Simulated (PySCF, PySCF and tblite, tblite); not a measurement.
# C₄H₆O₂: conformers and averaged spectra

Which conformers does C₄H₆O₂ (`C=COC(C)=O`) populate, and what do their averaged NMR parameters look like?

Computed with tblite 0.8.0 (tight binding) and PySCF 2.14.0 (DFT, with response routines of our own); each step states its level. Atoms count from 0 throughout.

## (1) The starting structure

12 atoms, charge 0, multiplicity 1; geometry from: MMFF94s geometry.

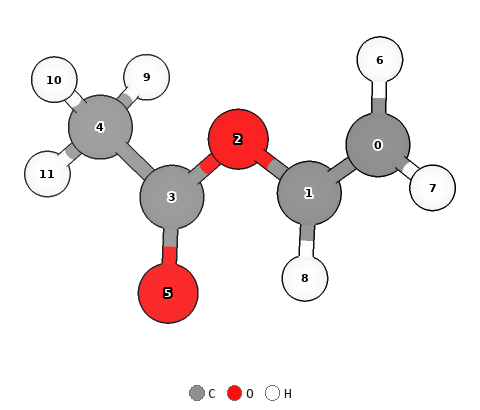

The starting geometry (carbon grey, oxygen red, hydrogen white), atoms numbered.

## (2) GFN2-xTB relaxation, conformer 1

The job: settings as JSON, then the geometry in Å.

```
{"job": {"xc": "GFN2-xTB", "basis": "xTB", "kind": "relax"}, "charge": 0, "multiplicity": 1}
C      2.483700     0.672500     0.038900
C      1.428100    -0.137700     0.190800
O      0.131500     0.323800     0.121400
C     -0.867300    -0.599200     0.292100
C     -2.204400     0.061200     0.187800
O     -0.723500    -1.801400     0.524200
H      2.334700     1.735200    -0.164100
H      3.496500     0.303900     0.110300
H      1.542300    -1.204500     0.402400
H     -2.316300     0.496100    -0.812200
H     -2.305900     0.831100     0.947800
H     -2.998000    -0.681600     0.327000
```

On the command line:

```console
$ OMP_NUM_THREADS=1 python ens_run.py task.json out
```

This one command runs the whole study; its stages follow in the order run.

Standard output:

```text
step      E/eV     max force
  0    -536.84801    2.613
  1    -536.88883    2.821
  2    -536.93861    0.396
  3    -536.94385    0.344
  4    -536.94757    0.197
  5    -536.95004    0.171
  6    -536.95286    0.091
  7    -536.95324    0.085
  8    -536.95374    0.069
  9    -536.95410    0.059
 10    -536.95445    0.044
 11    -536.95466    0.040
 12    -536.95482    0.036
 13    -536.95482    0.036
 14    -536.95488    0.031
 15    -536.95500    0.034
 16    -536.95506    0.025
 17    -536.95513    0.035
 18    -536.95519    0.032
 19    -536.95524    0.029
 20    -536.95533    0.034
 21    -536.95543    0.043
 22    -536.95553    0.030
 23    -536.95561    0.027
 24    -536.95570    0.029
 25    -536.95578    0.032
 26    -536.95584    0.023
 27    -536.95588    0.017
 28    -536.95590    0.014
 29    -536.95591    0.010
 30    -536.95592    0.006
 31    -536.95592    0.006
 32    -536.95593    0.007
 33    -536.95593    0.004
 34    -536.95593    0.003
```

The energy fell by 0.108 eV, and the atoms moved 0.04 Å (root mean square).

GFN2-xTB relaxation, conformer 2:

The job: settings as JSON, then the geometry in Å.

```
{"job": {"xc": "GFN2-xTB", "basis": "xTB", "kind": "relax"}, "charge": 0, "multiplicity": 1}
C     -2.285400    -0.070700     0.257600
C     -1.339500     0.854900     0.398100
O      0.059400     0.717200     0.217900
C      0.676100    -0.425200    -0.189200
C      2.150700    -0.173700    -0.267000
O      0.161700    -1.517100    -0.430100
H     -2.095800    -1.084500    -0.054300
H     -3.324400     0.195800     0.452900
H     -1.537200     1.865600     0.718800
H      2.658300    -1.087800    -0.585000
H      2.536500     0.121200     0.702200
H      2.340800     0.603600    -1.015000
```

Standard output:

```text
step      E/eV     max force
  0    -536.79456    2.436
  1    -536.83538    2.741
  2    -536.88080    0.355
  3    -536.88717    0.250
  4    -536.89237    0.195
  5    -536.89483    0.205
  6    -536.89758    0.157
  7    -536.89872    0.079
  8    -536.89918    0.072
  9    -536.89960    0.088
 10    -536.90003    0.072
 11    -536.90033    0.047
 12    -536.90048    0.037
 13    -536.90048    0.037
 14    -536.90054    0.035
 15    -536.90066    0.023
 16    -536.90069    0.020
 17    -536.90075    0.022
 18    -536.90079    0.028
 19    -536.90085    0.031
 20    -536.90090    0.029
 21    -536.90093    0.020
 22    -536.90096    0.013
 23    -536.90097    0.012
 24    -536.90099    0.013
 25    -536.90100    0.012
 26    -536.90101    0.008
 27    -536.90101    0.007
 28    -536.90102    0.005
 29    -536.90102    0.006
 30    -536.90102    0.006
 31    -536.90102    0.005
 32    -536.90103    0.005
 33    -536.90103    0.004
```

Gain 0.106 eV; displacement 0.03 Å root mean square.

## (3) DFT optimisation, start 1: PBE0-D3(BJ)/def2-SVP

The job: settings as JSON, then the geometry in Å.

```
{"job": {"kind": "geom", "xc": "PBE0", "basis": "def2-SVP", "d3": "d3bj", "grid": 1, "maxiter": 40}, "charge": 0, "multiplicity": 1}
C      2.443490     0.675675     0.039019
C      1.434133    -0.157933     0.202644
O      0.132279     0.279291     0.127225
C     -0.814316    -0.384103     0.823034
C     -2.147561    -0.249815     0.141722
O     -0.601364    -0.988584     1.837627
H      2.281729     1.720343    -0.158719
H      3.456206     0.325937     0.099803
H      1.542876    -1.216438     0.403331
H     -2.081036    -0.653527    -0.865800
H     -2.411323     0.802512     0.067972
H     -2.902912    -0.784674     0.708476
```

Standard output:

```text
step      E/eV     max force
  0     -8323.93440   0.7582
  1     -8324.02443   0.3415
  2     -8324.05185   0.5342
  3     -8324.06393   1.1883
  4     -8324.04319   0.7335
  5     -8324.08046   0.3089
  6     -8324.08933   0.4168
  7     -8324.09793   0.3724
  8     -8324.10443   0.4330
  9     -8324.10544   0.3127
 10     -8324.10977   0.2616
 11     -8324.11065   0.3724
 12     -8324.11101   0.2252
 13     -8324.11194   0.1656
 14     -8324.11217   0.1533
 15     -8324.11278   0.0420
 16     -8324.11281   0.0928
 17     -8324.11295   0.0384
 18     -8324.11297   0.0278
 19     -8324.11291   0.0249
```

Run time: 81 s. Hardware: 1 thread of Arm Neoverse V1, shared host; peak memory 0.45 GiB.

The energy fell by 0.179 eV, and the atoms moved 0.40 Å (root mean square).

## (4) DFT optimisation, start 2: PBE0-D3(BJ)/def2-SVP

The job: settings as JSON, then the geometry in Å.

```
{"job": {"kind": "geom", "xc": "PBE0", "basis": "def2-SVP", "d3": "d3bj", "grid": 1, "maxiter": 40}, "charge": 0, "multiplicity": 1}
C     -2.261277    -0.076024     0.251205
C     -1.314640     0.831711     0.399968
O      0.043617     0.708232     0.211919
C      0.615409    -0.159162    -0.643283
C      1.987910    -0.525638    -0.139068
O      0.118465    -0.579597    -1.651099
H     -2.060175    -1.085099    -0.056321
H     -3.283781     0.194319     0.443232
H     -1.520383     1.848297     0.710041
H      2.451581    -1.227690    -0.824688
H      1.903981    -0.969814     0.849803
H      2.595615     0.372306    -0.057224
```

Standard output:

```text
step      E/eV     max force
  0     -8323.81540   1.0296
  1     -8323.90006   0.5481
  2     -8323.92973   0.3958
  3     -8323.93697   1.1861
  4     -8323.92340   1.2296
  5     -8323.95352   0.3747
  6     -8323.96362   0.2320
  7     -8323.96926   0.3839
  8     -8323.98183   0.6901
  9     -8323.98343   0.4469
 10     -8323.99058   0.2570
 11     -8323.99099   0.6607
 12     -8323.99216   0.5109
 13     -8323.99364   0.3922
 14     -8323.99663   0.2245
 15     -8323.99719   0.0919
 16     -8323.99798   0.0390
 17     -8323.99813   0.0419
 18     -8323.99832   0.0387
 19     -8323.99837   0.0376
 20     -8323.99839   0.0420
 21     -8323.99841   0.0200
```

Wall time 90 s (1 thread of Arm Neoverse V1, shared host); peak memory 0.45 GiB.

Gain 0.183 eV; displacement 0.48 Å root mean square.

## (5) Shieldings, conformer 1: KT3/pcSseg-2

The job: settings as JSON, then the geometry in Å.

```
{"job": {"xc": "KT3", "basis": "pcSseg-2", "kind": "nmr", "pop": true}, "charge": 0, "multiplicity": 1}
C      2.436919     0.686600    -0.054548
C      1.458931    -0.058915     0.450457
O      0.152296     0.204714     0.140320
C     -0.809107    -0.611715     0.644240
C     -2.160955    -0.176487     0.172137
O     -0.574470    -1.549940     1.351700
H      2.226483     1.520166    -0.727830
H      3.472469     0.463744     0.205158
H      1.599866    -0.907874     1.123974
H     -2.241435    -0.357881    -0.910799
H     -2.294532     0.902395     0.332479
H     -2.934265    -0.746123     0.699046
```

Standard output:

```text
coarse grid: 10240 points
cycle   1  E = -310.8733167415  dE =  8.327e-01  |g| = 1.068e+00  |ddm| = 2.308e+00
cycle   2  E = -309.9865218337  dE =  8.868e-01  |g| = 2.282e+00  |ddm| = 3.519e+00
cycle   3  E = -311.0254603767  dE = -1.039e+00  |g| = 5.566e-01  |ddm| = 3.246e+00
cycle   4  E = -311.0870285483  dE = -6.157e-02  |g| = 1.667e-01  |ddm| = 4.011e-01
cycle   5  E = -311.0908667575  dE = -3.838e-03  |g| = 7.361e-02  |ddm| = 1.096e-01
cycle   6  E = -311.0920173347  dE = -1.151e-03  |g| = 1.602e-02  |ddm| = 4.763e-02
cycle   7  E = -311.0920504017  dE = -3.307e-05  |g| = 1.066e-02  |ddm| = 1.606e-02
cycle   8  E = -311.0920824134  dE = -3.201e-05  |g| = 1.575e-03  |ddm| = 8.525e-03
cycle   9  E = -311.0920829114  dE = -4.980e-07  |g| = 5.933e-04  |ddm| = 1.350e-03
final grid: 99480 points
cycle  10  E = -311.1070960620  dE = -4.284e-04  |g| = 1.360e-02  |ddm| = 1.461e-01
cycle  11  E = -311.1070018588  dE =  9.420e-05  |g| = 2.623e-02  |ddm| = 2.073e-02
cycle  12  E = -311.1071253638  dE = -1.235e-04  |g| = 2.521e-03  |ddm| = 1.501e-02
cycle  13  E = -311.1071264244  dE = -1.061e-06  |g| = 1.503e-03  |ddm| = 2.490e-03
cycle  14  E = -311.1071269734  dE = -5.491e-07  |g| = 4.048e-04  |ddm| = 1.099e-03
cycle  15  E = -311.1071270119  dE = -3.849e-08  |g| = 1.116e-04  |ddm| = 3.750e-04
cycle  16  E = -311.1071270151  dE = -3.134e-09  |g| = 4.592e-05  |ddm| = 9.802e-05
cycle  17  E = -311.1071270154  dE = -3.753e-10  |g| = 1.573e-05  |ddm| = 3.457e-05
converged SCF energy = -311.1071270154

GIAO shielding tensors (ppm)
atom      isotropic    diamagn.    paramagn.     s11        s22        s33       span
  0 C       89.770     254.935    -165.165     -1.490    110.412    160.389    161.879
  1 C       39.573     252.506    -212.934    -64.300     61.555    121.464    185.764
  2 O       63.460     396.673    -333.213    -94.830     94.511    190.698    285.528
  3 C       19.102     252.101    -232.999    -79.820     64.260     72.865    152.685
  4 C      161.082     242.452     -81.370    139.221    155.622    188.404     49.183
  5 O      -75.647     396.051    -471.697   -333.970   -185.115    292.144    626.114
  6 H       26.571      32.824      -6.253     24.539     25.247     29.926      5.387
  7 H       26.956      28.286      -1.330     25.569     25.712     29.587      4.018
  8 H       23.430      30.916      -7.486     20.648     21.726     27.918      7.270
  9 H       29.214      29.979      -0.765     26.139     28.042     33.461      7.323
 10 H       29.281      29.884      -0.603     25.719     28.598     33.527      7.807
 11 H       29.615      27.476       2.138     25.881     28.383     34.580      8.699
```

It took 54 s on 1 thread of Arm Neoverse V1, shared host; peak memory 0.96 GiB.

This run: HOMO -6.23 eV, LUMO -1.48 eV; dipole 1.80 D.

## (6) Single-point energy, conformer 1: PBE0/def2-TZVP

The job, as its differences from that of step 5:

```diff
@@ -1,2 +1,2 @@
-{"job": {"xc": "KT3", "basis": "pcSseg-2", "kind": "nmr", "pop": true}, "charge": 0, "multiplicity": 1}
+{"job": {"xc": "PBE0", "basis": "def2-TZVP", "kind": "sp"}, "charge": 0, "multiplicity": 1}
 C      2.436919     0.686600    -0.054548
```

Standard output:

```text
coarse grid: 10240 points
cycle   1  E = -306.1003607300  dE =  9.169e-01  |g| = 8.986e-01  |ddm| = 2.595e+00
cycle   2  E = -305.7611184920  dE =  3.392e-01  |g| = 1.633e+00  |ddm| = 1.899e+00
cycle   3  E = -306.2376950085  dE = -4.766e-01  |g| = 2.725e-01  |ddm| = 1.468e+00
cycle   4  E = -306.2510259406  dE = -1.333e-02  |g| = 8.268e-02  |ddm| = 1.959e-01
cycle   5  E = -306.2520381421  dE = -1.012e-03  |g| = 2.541e-02  |ddm| = 5.430e-02
cycle   6  E = -306.2521726974  dE = -1.346e-04  |g| = 4.960e-03  |ddm| = 1.589e-02
cycle   7  E = -306.2521768366  dE = -4.139e-06  |g| = 2.382e-03  |ddm| = 3.926e-03
final grid: 99480 points
cycle   8  E = -306.2436286226  dE = -3.808e-05  |g| = 1.349e-02  |ddm| = 6.346e-02
cycle   9  E = -306.2435729793  dE =  5.564e-05  |g| = 2.180e-02  |ddm| = 1.946e-02
cycle  10  E = -306.2436613520  dE = -8.837e-05  |g| = 1.938e-03  |ddm| = 1.350e-02
cycle  11  E = -306.2436620229  dE = -6.709e-07  |g| = 5.207e-04  |ddm| = 1.369e-03
cycle  12  E = -306.2436620603  dE = -3.734e-08  |g| = 2.253e-04  |ddm| = 3.867e-04
cycle  13  E = -306.2436620705  dE = -1.029e-08  |g| = 5.155e-05  |ddm| = 1.606e-04
cycle  14  E = -306.2436620711  dE = -5.617e-10  |g| = 1.424e-05  |ddm| = 3.830e-05
converged SCF energy = -306.2436620711
```

Wall time 9.1 s (1 thread of Arm Neoverse V1, shared host); peak memory 0.88 GiB.

Key values: HOMO -7.33 eV, LUMO -0.43 eV; dipole 1.84 D.

## (7) Shieldings, conformer 2: KT3/pcSseg-2

The job: settings as JSON, then the geometry in Å.

```
{"job": {"xc": "KT3", "basis": "pcSseg-2", "kind": "nmr", "pop": false}, "charge": 0, "multiplicity": 1}
C     -2.337758     0.102285    -0.023974
C     -1.312676     0.760910     0.515773
O      0.033759     0.537365     0.390402
C      0.576143    -0.460718    -0.347415
C      2.070434    -0.428598    -0.223490
O     -0.054768    -1.251415    -0.989224
H     -2.217494    -0.756634    -0.679854
H     -3.340689     0.459223     0.217751
H     -1.458164     1.622503     1.172237
H      2.508378    -1.162869    -0.908282
H      2.357011    -0.669177     0.811918
H      2.452145     0.578965    -0.441356
```

Standard output:

```text
coarse grid: 10240 points
cycle   1  E = -310.8667424988  dE =  8.329e-01  |g| = 1.065e+00  |ddm| = 2.306e+00
cycle   2  E = -309.9379347320  dE =  9.288e-01  |g| = 2.309e+00  |ddm| = 4.091e+00
cycle   3  E = -311.0161814821  dE = -1.078e+00  |g| = 5.708e-01  |ddm| = 3.822e+00
cycle   4  E = -311.0806595602  dE = -6.448e-02  |g| = 1.717e-01  |ddm| = 4.356e-01
cycle   5  E = -311.0841846692  dE = -3.525e-03  |g| = 8.968e-02  |ddm| = 1.258e-01
cycle   6  E = -311.0858540236  dE = -1.669e-03  |g| = 2.555e-02  |ddm| = 6.113e-02
cycle   7  E = -311.0860107842  dE = -1.568e-04  |g| = 1.016e-02  |ddm| = 2.299e-02
cycle   8  E = -311.0860379263  dE = -2.714e-05  |g| = 1.544e-03  |ddm| = 7.232e-03
cycle   9  E = -311.0860383924  dE = -4.660e-07  |g| = 4.676e-04  |ddm| = 1.337e-03
final grid: 99480 points
cycle  10  E = -311.1014704644  dE = -4.306e-04  |g| = 1.353e-02  |ddm| = 1.463e-01
cycle  11  E = -311.1013768002  dE =  9.366e-05  |g| = 2.621e-02  |ddm| = 2.303e-02
cycle  12  E = -311.1014994709  dE = -1.227e-04  |g| = 2.700e-03  |ddm| = 1.633e-02
cycle  13  E = -311.1015007414  dE = -1.270e-06  |g| = 1.431e-03  |ddm| = 2.297e-03
cycle  14  E = -311.1015011661  dE = -4.247e-07  |g| = 4.202e-04  |ddm| = 9.152e-04
cycle  15  E = -311.1015011979  dE = -3.187e-08  |g| = 1.586e-04  |ddm| = 3.635e-04
cycle  16  E = -311.1015012022  dE = -4.288e-09  |g| = 6.796e-05  |ddm| = 1.310e-04
cycle  17  E = -311.1015012034  dE = -1.213e-09  |g| = 9.392e-06  |ddm| = 5.146e-05
cycle  18  E = -311.1015012034  dE = -1.842e-11  |g| = 3.367e-06  |ddm| = 8.363e-06
converged SCF energy = -311.1015012034

GIAO shielding tensors (ppm)
atom      isotropic    diamagn.    paramagn.     s11        s22        s33       span
  0 C       80.011     255.443    -175.432    -17.211     99.318    157.926    175.137
  1 C       36.148     249.206    -213.058    -60.647     74.874     94.218    154.864
  2 O       77.436     396.851    -319.415   -101.643    106.938    227.014    328.657
  3 C       15.718     254.586    -238.868    -80.549     57.582     70.122    150.671
  4 C      159.317     242.026     -82.709    135.371    154.263    188.316     52.945
  5 O     -106.514     400.091    -506.605   -387.410   -184.480    252.348    639.758
  6 H       24.965      33.218      -8.253     21.263     24.720     28.913      7.650
  7 H       26.709      28.061      -1.352     25.364     25.928     28.836      3.472
  8 H       24.942      29.638      -4.697     21.555     25.483     27.787      6.232
  9 H       29.719      28.238       1.481     26.214     28.489     34.452      8.238
 10 H       29.157      29.152       0.005     26.137     28.119     33.215      7.078
 11 H       29.228      29.364      -0.136     25.826     28.503     33.355      7.529
```

Wall time 55 s (1 thread of Arm Neoverse V1, shared host); peak memory 0.96 GiB.

In short: HOMO -6.24 eV, LUMO -1.46 eV; dipole 1.94 D.

## (8) Single-point energy, conformer 2: PBE0/def2-TZVP

The job, as its differences from that of step 7:

```diff
@@ -1,2 +1,2 @@
-{"job": {"xc": "KT3", "basis": "pcSseg-2", "kind": "nmr", "pop": false}, "charge": 0, "multiplicity": 1}
+{"job": {"xc": "PBE0", "basis": "def2-TZVP", "kind": "sp"}, "charge": 0, "multiplicity": 1}
 C     -2.337758     0.102285    -0.023974
```

Standard output:

```text
coarse grid: 10240 points
cycle   1  E = -306.0938605004  dE =  9.160e-01  |g| = 8.954e-01  |ddm| = 2.578e+00
cycle   2  E = -305.7393750701  dE =  3.545e-01  |g| = 1.647e+00  |ddm| = 1.969e+00
cycle   3  E = -306.2308558394  dE = -4.915e-01  |g| = 2.819e-01  |ddm| = 1.553e+00
cycle   4  E = -306.2450691663  dE = -1.421e-02  |g| = 8.245e-02  |ddm| = 2.076e-01
cycle   5  E = -306.2460296579  dE = -9.605e-04  |g| = 2.892e-02  |ddm| = 5.258e-02
cycle   6  E = -306.2461976025  dE = -1.679e-04  |g| = 7.145e-03  |ddm| = 1.836e-02
cycle   7  E = -306.2462085022  dE = -1.090e-05  |g| = 2.651e-03  |ddm| = 5.779e-03
cycle   8  E = -306.2462100721  dE = -1.570e-06  |g| = 5.253e-04  |ddm| = 2.082e-03
final grid: 99480 points
cycle   9  E = -306.2380675382  dE = -4.326e-05  |g| = 1.204e-02  |ddm| = 5.269e-02
cycle  10  E = -306.2380319308  dE =  3.561e-05  |g| = 1.857e-02  |ddm| = 1.549e-02
cycle  11  E = -306.2380927854  dE = -6.085e-05  |g| = 2.109e-03  |ddm| = 1.068e-02
cycle  12  E = -306.2380935483  dE = -7.630e-07  |g| = 5.187e-04  |ddm| = 1.428e-03
cycle  13  E = -306.2380935854  dE = -3.706e-08  |g| = 2.269e-04  |ddm| = 4.143e-04
cycle  14  E = -306.2380935958  dE = -1.042e-08  |g| = 5.271e-05  |ddm| = 1.588e-04
cycle  15  E = -306.2380935965  dE = -6.294e-10  |g| = 1.411e-05  |ddm| = 3.842e-05
converged SCF energy = -306.2380935965
```

It took 9.3 s on 1 thread of Arm Neoverse V1, shared host; peak memory 0.88 GiB.

This run: HOMO -7.35 eV, LUMO -0.39 eV; dipole 2.01 D.

[end of part 1 of 3]
